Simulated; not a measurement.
# Run report: CH$_{4}$, geometry relaxation (part 3 of 3)

Continued. System: CH$_{4}$ (disordered cell, 40 atoms in the cell). Method: DFT PBE, scalar-relativistic, plane waves, PAW, no spin polarisation; cutoff 420 eV, 1×1×1 k-mesh, Fermi–Dirac smearing of 0.02 eV. It belongs to a series of runs on one base structure; here: start relaxed.

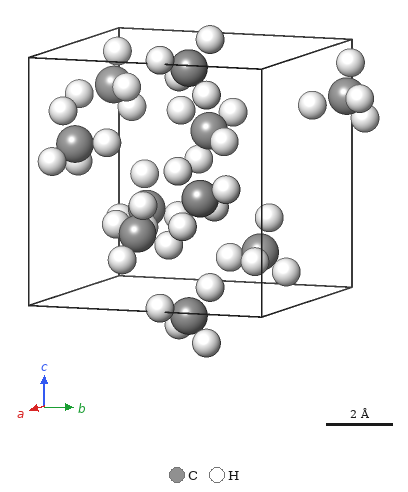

*The geometry at step 6 of the log (spheres-only view of the cell of the calculation, seen slightly off an axis).*

## Trajectory as extended XYZ, continued
```
40
Lattice="7.6835 0.0000 0.0000 0.0000 7.6835 0.0000 0.0000 0.0000 7.6835" Properties=species:S:1:pos:R:3:forces:R:3 step=3 energy=-2524.95026
C     1.5807    1.4389    2.4161   -0.1041  -0.1189  -0.1322
H     2.5714    1.8517    2.2519    0.1005   0.0763  -0.2364
H     1.4311    1.3983    3.4852   -0.1486  -0.0333   0.3033
H     1.5281    0.4228    2.0190   -0.0869   0.1138  -0.1224
H     0.8175    2.0832    1.9753   -0.0514  -0.0141  -0.1363
C     1.2389    0.0157    5.6994    0.1129  -0.0581  -0.0554
H     0.7427    0.0826    6.6681   -0.0320  -0.0977   0.1294
H     1.6626   -0.9822    5.5274   -0.1104   0.0941   0.1809
H     2.0492    0.7483    5.6470   -0.0710   0.0302   0.0790
H     0.5156    0.2225    4.9084   -0.0558   0.0650   0.0506
C     6.5467    4.7837    0.1030    0.2361  -0.0912   0.0334
H     6.2018    5.3855    0.9446   -0.0179   0.1123  -0.0635
H     5.7267    4.1335   -0.2049   -0.0030  -0.0326  -0.1929
H     7.3906    4.1638    0.4552   -0.2027   0.1817  -0.2318
H     6.8564    5.4318   -0.7223    0.0410  -0.0466   0.0031
C     5.1474    2.8257    2.2105    0.1742   0.0778  -0.0031
H     4.5651    3.6161    1.7333    0.0397   0.0351  -0.0599
H     5.5896    3.2099    3.1367   -0.0510  -0.1016  -0.0753
H     5.9407    2.4754    1.5442   -0.0084   0.0930  -0.0253
H     4.4932    1.9947    2.4325   -0.1335  -0.2410   0.0819
C     2.4596    5.7114    1.4907    0.0036  -0.0025  -0.0474
H     3.5162    5.9509    1.3293   -0.0224  -0.0191  -0.0410
H     2.1998    5.9170    2.5341    0.0223  -0.0112  -0.0421
H     2.2747    4.6535    1.2776    0.0584   0.0195  -0.0384
H     1.8404    6.3299    0.8306    0.0577  -0.0723   0.0007
C     6.9333    5.4956    3.5435   -0.0278  -0.0514  -0.0426
H     7.6620    5.2988    2.7562    0.0091  -0.0208  -0.0050
H     7.1155    6.4846    3.9631    0.0547  -0.0054   0.0828
H     7.0288    4.7333    4.3199   -0.0005   0.0270   0.0828
H     5.9244    5.4585    3.1264    0.0136   0.0196   0.0128
C     2.2495    3.8697    4.7656    0.0786  -0.0959   0.1339
H     1.8370    3.4028    3.8723   -0.0067   0.0012  -0.0162
H     1.4482    4.4137    5.2749    0.0932   0.0228   0.0848
H     3.0476    4.5539    4.4632    0.0314   0.0609   0.1027
H     2.6551    3.0910    5.4273   -0.0329   0.1524  -0.0692
C     4.4120    0.2435    4.3304    0.1358   0.1087   0.1172
H     4.5356    1.3333    4.3562   -0.0129  -0.1600   0.0650
H     4.2188   -0.1123    5.3514    0.1043  -0.1156  -0.1490
H     5.3162   -0.2152    3.9126   -0.1411   0.1176   0.1833
H     3.5664   -0.0029    3.6835   -0.0461  -0.0196   0.0577
40
Lattice="7.6835 0.0000 0.0000 0.0000 7.6835 0.0000 0.0000 0.0000 7.6835" Properties=species:S:1:pos:R:3:forces:R:3 step=4 energy=-2525.21638
C     1.4832    1.4292    2.3800    0.0033  -0.0556  -0.0873
H     2.4711    1.7984    2.0910   -0.0853  -0.0024  -0.1426
H     1.4499    1.4002    3.4663   -0.0763  -0.0257   0.1169
H     1.3393    0.4157    1.9900   -0.0667   0.1522  -0.0309
H     0.7007    2.1021    2.0152    0.0193  -0.0477  -0.0572
C     1.1442    0.0787    5.8214    0.0834  -0.0399  -0.0686
H     0.6446    0.0888    6.7928   -0.0158  -0.0605   0.0535
H     1.5571   -0.9155    5.6011   -0.0981   0.1248   0.1372
H     1.9615    0.8083    5.8164   -0.0799  -0.0142   0.0682
H     0.4244    0.3407    5.0399   -0.0225   0.0329   0.0838
C     6.5423    4.8081   -0.0128    0.2239  -0.1042   0.0225
H     6.1778    5.3960    0.8314   -0.0159   0.0777  -0.0368
H     5.7336    4.1603   -0.3582   -0.0035  -0.0155  -0.1323
H     7.3832    4.1846    0.3384   -0.1942   0.1697  -0.1853
H     6.8703    5.4723   -0.8188    0.0099  -0.0475   0.0230
C     5.1531    2.7457    2.1500    0.2159   0.0859  -0.0374
H     4.5503    3.5371    1.6981    0.0227   0.0147  -0.0408
H     5.5791    3.1091    3.0924   -0.0359  -0.0740  -0.0776
H     5.9622    2.4536    1.4715   -0.0558   0.0875   0.0205
H     4.5276    1.8820    2.3408   -0.1286  -0.2205   0.0653
C     2.5259    5.6978    1.4273    0.0009   0.0215  -0.0439
H     3.5842    5.9373    1.2759   -0.0270  -0.0181  -0.0305
H     2.2556    5.9006    2.4688    0.0191  -0.0117  -0.0364
H     2.3450    4.6404    1.2069    0.0464   0.0169  -0.0262
H     1.9138    6.3184    0.7624    0.0600  -0.0635   0.0160
C     6.9625    5.4708    3.5274    0.0095  -0.0471  -0.0392
H     7.6705    5.2086    2.7368   -0.0292  -0.0077   0.0324
H     7.2010    6.4654    3.9100    0.0359  -0.0248   0.0376
H     7.0325    4.7358    4.3342    0.0016   0.0366   0.0282
H     5.9460    5.4683    3.1247    0.0203   0.0124   0.0055
C     2.3543    3.8998    4.8324    0.0837  -0.0660   0.1290
H     1.9805    3.4319    3.9208    0.0061  -0.0028  -0.0137
H     1.5237    4.4058    5.3370    0.0835  -0.0019   0.0440
H     3.1330    4.6228    4.5659   -0.0014   0.0202   0.0826
H     2.7744    3.1268    5.4920   -0.0388   0.1432  -0.0742
C     4.3968    0.2535    4.4365    0.1648   0.0847   0.1513
H     4.5069    1.3454    4.4921   -0.0162  -0.1828   0.0382
H     4.2101   -0.1415    5.4465    0.0851  -0.0343  -0.1859
H     5.3104   -0.1833    4.0115   -0.1593   0.1068   0.1580
H     3.5540    0.0132    3.7834   -0.0448  -0.0193   0.0332
40
Lattice="7.6835 0.0000 0.0000 0.0000 7.6835 0.0000 0.0000 0.0000 7.6835" Properties=species:S:1:pos:R:3:forces:R:3 step=5 energy=-2525.37476
C     1.3961    1.4286    2.3455    0.2653   0.0006  -0.0580
H     2.3764    1.7461    1.9264   -0.5726  -0.1312   0.1268
H     1.4818    1.4135    3.4447   -0.0667  -0.0551  -0.3590
H     1.1530    0.4191    1.9700    0.0281   0.3283   0.1469
H     0.6012    2.1339    2.0560    0.2154  -0.1368   0.0222
C     1.0666    0.1307    5.9281    0.0346  -0.0108  -0.0500
H     0.5647    0.0974    6.9013    0.0107  -0.0135  -0.0462
H     1.4754   -0.8595    5.6781   -0.0814   0.1671   0.0923
H     1.8851    0.8620    5.9569   -0.1061  -0.0789   0.0536
H     0.3471    0.4276    5.1540    0.0366  -0.0158   0.1372
C     6.5351    4.8313   -0.1169    0.1845  -0.0982  -0.0268
H     6.1577    5.4053    0.7322   -0.0141   0.0346  -0.0258
H     5.7353    4.1874   -0.4951    0.0096   0.0184  -0.0703
H     7.3744    4.2038    0.2255   -0.1642   0.1391  -0.1237
H     6.8755    5.5118   -0.9047   -0.0179  -0.0466   0.0369
C     5.1613    2.6808    2.1025    0.2347   0.0601  -0.0986
H     4.5319    3.4680    1.6765    0.0147  -0.0299  -0.0100
H     5.5833    3.0317    3.0515   -0.0237  -0.0563  -0.0772
H     5.9767    2.4423    1.4050   -0.1432   0.0733   0.1002
H     4.5670    1.7869    2.2783   -0.0808  -0.1308   0.0214
C     2.5841    5.6823    1.3722   -0.0010   0.0358  -0.0435
H     3.6403    5.9318    1.2231   -0.0234  -0.0147  -0.0200
H     2.3078    5.8818    2.4129    0.0149  -0.0102  -0.0291
H     2.4166    4.6232    1.1483    0.0314   0.0121  -0.0152
H     1.9686    6.2968    0.7051    0.0524  -0.0474   0.0257
C     6.9856    5.4466    3.5155    0.0794  -0.0199  -0.0349
H     7.6776    5.1320    2.7241   -0.1041   0.0289   0.1148
H     7.2730    6.4418    3.8739   -0.0035  -0.1121  -0.0163
H     7.0293    4.7309    4.3444    0.0093   0.0674  -0.0466
H     5.9647    5.4787    3.1207    0.0556   0.0124   0.0080
C     2.4381    3.9257    4.8963    0.0793   0.0074   0.1135
H     2.0933    3.4640    3.9674    0.0209   0.0247   0.0204
H     1.5864    4.3985    5.4026    0.1008  -0.0365  -0.0103
H     3.2007    4.6812    4.6640   -0.0633  -0.0552   0.0654
H     2.8700    3.1531    5.5480   -0.0367   0.1228  -0.0660
C     4.3913    0.2572    4.5225    0.1844   0.0467   0.1917
H     4.4786    1.3507    4.6050   -0.0149  -0.2083   0.0310
H     4.2244   -0.1767    5.5220    0.0660   0.0485  -0.2139
H     5.3136   -0.1496    4.0841   -0.1752   0.0991   0.1256
H     3.5473    0.0141    3.8714   -0.0356  -0.0192   0.0079
40
Lattice="7.6835 0.0000 0.0000 0.0000 7.6835 0.0000 0.0000 0.0000 7.6835" Properties=species:S:1:pos:R:3:forces:R:3 step=6 energy=-2525.51349
C     1.2995    1.4191    2.3042    0.1159   0.0182  -0.1257
H     2.2666    1.7017    1.8569   -0.2463  -0.0859   0.0775
H     1.4045    1.3906    3.3936   -0.0102   0.0012  -0.0796
H     1.0046    0.4270    1.9353    0.0084   0.1602   0.0566
H     0.5352    2.1574    2.0317    0.0715  -0.0761   0.0246
C     0.9696    0.2052    6.0523   -0.0158   0.0573  -0.0183
H     0.4723    0.1317    7.0245   -0.0020   0.0032  -0.0184
H     1.3854   -0.7705    5.7747   -0.0285   0.0585   0.0270
H     1.7796    0.9430    6.1060   -0.0630  -0.0501   0.0327
H     0.2415    0.5219    5.2953    0.0313  -0.0250   0.0815
C     6.5264    4.8397   -0.2370    0.0764  -0.0317  -0.0466
H     6.1467    5.3889    0.6271   -0.0214   0.0130   0.0099
H     5.7326    4.2034   -0.6379   -0.0272  -0.0042  -0.0439
H     7.3699    4.2127    0.0778   -0.0457   0.0396  -0.0387
H     6.8583    5.5451   -1.0033   -0.0031   0.0003  -0.0105
C     5.1483    2.6091    2.0432    0.1107   0.0286  -0.1031
H     4.4827    3.3805    1.6441   -0.0039  -0.0260   0.0099
H     5.5864    2.9606    2.9822    0.0064  -0.0105  -0.0148
H     5.9470    2.4112    1.3184   -0.0781   0.0207   0.0561
H     4.5876    1.6920    2.2286   -0.0451  -0.0749  -0.0062
C     2.6527    5.6834    1.3153    0.0078   0.0187  -0.0268
H     3.7097    5.9218    1.1602    0.0080  -0.0005  -0.0148
H     2.3846    5.8784    2.3584    0.0050  -0.0020  -0.0065
H     2.4763    4.6277    1.0848    0.0118  -0.0109  -0.0123
H     2.0406    6.3063    0.6554    0.0191  -0.0124   0.0089
C     7.0371    5.4098    3.4863    0.0460  -0.0108   0.0001
H     7.7025    5.0807    2.6819   -0.0303   0.0057   0.0408
H     7.3654    6.3880    3.8521   -0.0010  -0.0309  -0.0133
H     7.0718    4.6874    4.3079    0.0006   0.0143  -0.0303
H     6.0127    5.4817    3.1077    0.0182   0.0120   0.0073
C     2.5373    3.9611    4.9818    0.0285   0.0370   0.0474
H     2.2231    3.4933    4.0448    0.0096  -0.0040   0.0035
H     1.6658    4.4080    5.4744    0.0439  -0.0186   0.0023
H     3.2787    4.7403    4.7678   -0.0185  -0.0249   0.0354
H     2.9789    3.2032    5.6386   -0.0009   0.0364  -0.0100
C     4.3915    0.2541    4.6223    0.0759  -0.0223   0.1024
H     4.4826    1.3408    4.7226   -0.0044  -0.0424   0.0366
H     4.2382   -0.2006    5.6095    0.0240   0.0247  -0.0570
H     5.3052   -0.1460    4.1710   -0.0459   0.0274   0.0298
H     3.5378    0.0231    3.9791   -0.0279  -0.0130  -0.0136
40
Lattice="7.6835 0.0000 0.0000 0.0000 7.6835 0.0000 0.0000 0.0000 7.6835" Properties=species:S:1:pos:R:3:forces:R:3 step=7 energy=-2525.51349
C     1.2995    1.4191    2.3042    0.1160   0.0182  -0.1253
H     2.2666    1.7017    1.8569   -0.2462  -0.0859   0.0776
H     1.4045    1.3906    3.3936   -0.0102   0.0012  -0.0797
H     1.0046    0.4270    1.9353    0.0084   0.1601   0.0566
H     0.5352    2.1574    2.0317    0.0715  -0.0760   0.0248
C     0.9696    0.2052    6.0523   -0.0159   0.0574  -0.0187
H     0.4723    0.1317    7.0245   -0.0023   0.0032  -0.0179
H     1.3854   -0.7705    5.7747   -0.0284   0.0581   0.0268
H     1.7796    0.9430    6.1060   -0.0628  -0.0498   0.0326
H     0.2415    0.5219    5.2953    0.0312  -0.0250   0.0812
C     6.5264    4.8397   -0.2370    0.0764  -0.0317  -0.0466
H     6.1467    5.3889    0.6271   -0.0215   0.0131   0.0101
H     5.7326    4.2034   -0.6379   -0.0273  -0.0043  -0.0440
H     7.3699    4.2127    0.0778   -0.0456   0.0396  -0.0386
H     6.8583    5.5451   -1.0033   -0.0030   0.0004  -0.0107
C     5.1483    2.6091    2.0432    0.1105   0.0286  -0.1029
H     4.4827    3.3805    1.6441   -0.0040  -0.0260   0.0099
H     5.5864    2.9606    2.9822    0.0064  -0.0105  -0.0147
H     5.9470    2.4112    1.3184   -0.0779   0.0207   0.0561
H     4.5876    1.6920    2.2286   -0.0451  -0.0749  -0.0061
C     2.6527    5.6834    1.3153    0.0078   0.0186  -0.0265
H     3.7097    5.9218    1.1602    0.0081  -0.0005  -0.0147
H     2.3846    5.8784    2.3584    0.0050  -0.0020  -0.0064
H     2.4763    4.6277    1.0848    0.0117  -0.0111  -0.0122
H     2.0406    6.3063    0.6554    0.0190  -0.0123   0.0089
C     7.0371    5.4098    3.4863    0.0463  -0.0108   0.0000
H     7.7025    5.0807    2.6819   -0.0302   0.0057   0.0408
H     7.3654    6.3880    3.8521   -0.0009  -0.0308  -0.0133
H     7.0718    4.6874    4.3079    0.0007   0.0143  -0.0302
H     6.0127    5.4817    3.1077    0.0181   0.0120   0.0072
C     2.5373    3.9611    4.9818    0.0287   0.0370   0.0471
H     2.2231    3.4933    4.0448    0.0096  -0.0040   0.0033
H     1.6658    4.4080    5.4744    0.0437  -0.0184   0.0024
H     3.2787    4.7403    4.7678   -0.0184  -0.0248   0.0353
H     2.9789    3.2032    5.6386   -0.0008   0.0362  -0.0099
C     4.3915    0.2541    4.6223    0.0756  -0.0223   0.1021
H     4.4826    1.3408    4.7226   -0.0044  -0.0421   0.0365
H     4.2382   -0.2006    5.6095    0.0239   0.0246  -0.0568
H     5.3052   -0.1460    4.1710   -0.0458   0.0273   0.0295
H     3.5378    0.0231    3.9791   -0.0280  -0.0130  -0.0138
40
Lattice="7.6835 0.0000 0.0000 0.0000 7.6835 0.0000 0.0000 0.0000 7.6835" Properties=species:S:1:pos:R:3:forces:R:3 step=8 energy=-2525.59140
C     1.2322    1.4278    2.2860   -0.0145  -0.0233  -0.2135
H     2.1857    1.6437    1.7890   -0.0639  -0.0636   0.0472
H     1.3764    1.4140    3.3658    0.0442   0.0179   0.1131
H     0.8611    0.4490    1.9546    0.0154   0.1224   0.0251
H     0.5055    2.2046    2.0261   -0.0002  -0.0435   0.0219
C     0.8726    0.2805    6.1567   -0.0535   0.0937   0.0284
H     0.3692    0.1698    7.1225    0.0051   0.0121  -0.0222
H     1.3036   -0.6800    5.8585    0.0053  -0.0043  -0.0158
H     1.6705    1.0280    6.2403   -0.0423  -0.0366   0.0175
H     0.1433    0.6086    5.4065    0.0302  -0.0261   0.0412
C     6.4998    4.8403   -0.3543   -0.0183   0.0446  -0.0549
H     6.1167    5.3512    0.5332   -0.0089  -0.0275  -0.0066
H     5.7113    4.2162   -0.7851   -0.0306   0.0004  -0.0139
H     7.3482    4.2099   -0.0730    0.0355  -0.0235   0.0120
H     6.8227    5.5817   -1.0898   -0.0050   0.0036  -0.0091
C     5.1287    2.5351    1.9727   -0.0003   0.0019  -0.1321
H     4.4211    3.2938    1.6169    0.0377  -0.0789   0.0509
H     5.5961    2.8808    2.8985    0.0186   0.0221   0.0133
H     5.9005    2.3814    1.2086   -0.0785  -0.0101   0.0682
H     4.6036    1.5941    2.1666    0.0118   0.0160  -0.0417
C     2.7185    5.6884    1.2619    0.0125   0.0014  -0.0101
H     3.7754    5.9176    1.0965    0.0227   0.0082  -0.0097
H     2.4639    5.8731    2.3101    0.0001   0.0026   0.0039
H     2.5318    4.6370    1.0201   -0.0022  -0.0148  -0.0085
H     2.1053    6.3234    0.6164   -0.0066   0.0140  -0.0022
C     7.0903    5.3849    3.4580    0.0005   0.0222   0.0185
H     7.7316    5.0501    2.6388    0.0162  -0.0021  -0.0128
H     7.4569    6.3430    3.8411   -0.0096  -0.0197  -0.0261
H     7.1136    4.6460    4.2641   -0.0105  -0.0146  -0.0167
H     6.0631    5.4996    3.0945    0.0345   0.0055   0.0232
C     2.6229    3.9825    5.0640   -0.0191   0.0620  -0.0156
H     2.3376    3.4991    4.1243    0.0141   0.0040   0.0218
H     1.7320    4.4076    5.5401    0.0213  -0.0159   0.0007
H     3.3430    4.7827    4.8589   -0.0016  -0.0145   0.0136
H     3.0755    3.2447    5.7326    0.0213  -0.0214   0.0299
C     4.4022    0.2413    4.7251   -0.0192  -0.0651   0.0247
H     4.5007    1.3219    4.8484    0.0067   0.0668   0.0406
H     4.2610   -0.2361    5.7000   -0.0002   0.0038   0.0405
H     5.3055   -0.1535    4.2555    0.0397  -0.0154  -0.0329
H     3.5374    0.0290    4.0887   -0.0085  -0.0044  -0.0118
```

## Results in brief

- outcome: converged
- electrons treated: 64
- free energy: −2525.5914 eV
- Fermi energy: −2.321 eV
- final volume: 453.60 Å³
- largest force (length of the vector) at the end: 0.215 eV/Å
- wall time: 21 s
- peak memory: 0.41 GiB

## Remarks

The input asks for low accuracy. The k-point mesh may be coarse for a cell of this size, so the results may not be converged.

Hardware: one thread of Arm Neoverse V1. The host was shared, and the program was a development build.
